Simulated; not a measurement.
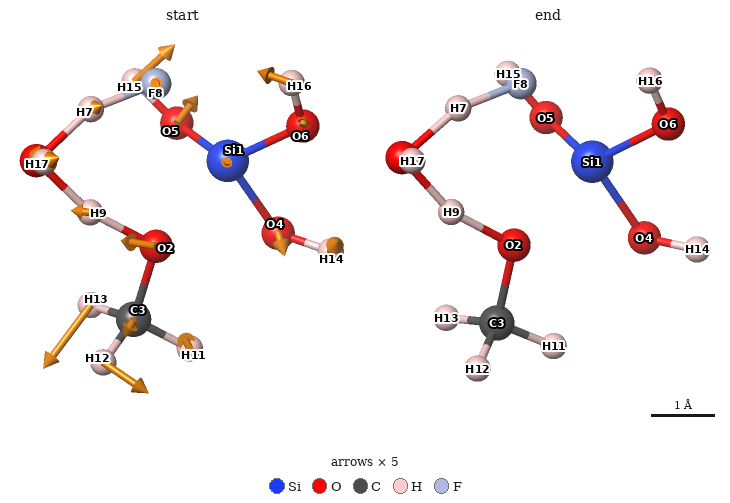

The structure of CH$_{9}$FO$_{5}$Si before (left) and after (right) a constrained relaxation, at one scale. The orange arrows give the displacements, magnified 5 times.

Style: ball-and-stick. Shown at a tilt.

The reaction that was planned forms Si1–F8, H7–O10, O2–H9 and breaks Si1–O2, H7–F8, H9–O10 (atoms numbered from 1 in input order).

Level of theory: RKS PBE0-D4/def2-SVP. Set-up: held fixed: the distance between atoms 1 (Si) and 8 (F), the distance between atoms 7 (H) and 10 (O), the distance between atoms 2 (O) and 9 (H), the distance between atoms 1 (Si) and 2 (O), the distance between atoms 7 (H) and 8 (F), the distance between atoms 9 (H) and 10 (O), counting from 1; force threshold 0.08 eV/Å; at most 120 steps.

Q: Summarise the run.

A: The optimiser took 7 steps. The atom that moves furthest after the best rigid fit is an H atom (0.26 Å). By element the largest moves are H 0.26 Å, O 0.16 Å, C 0.07 Å, F 0.03 Å, Si 0.03 Å. Some distances before and after: O–Si 1.619 → 1.653 Å, C–H 1.092 → 1.103 Å, H–O 0.954 → 0.962 Å, C–O 1.403 → 1.410 Å. Bond angles that change, for instance: Si–O–H 120.0° → 112.1°, Si–O–H 119.8° → 113.1°, Si–O–H 117.3° → 111.6°.

The PBE0-D4/def2-SVP run behind this (17 atoms in its input) took 20 s on one NVIDIA H100 GPU, with 2 threads (processor not recorded). The GPU was shared, so the time is rough. The program was a development build.
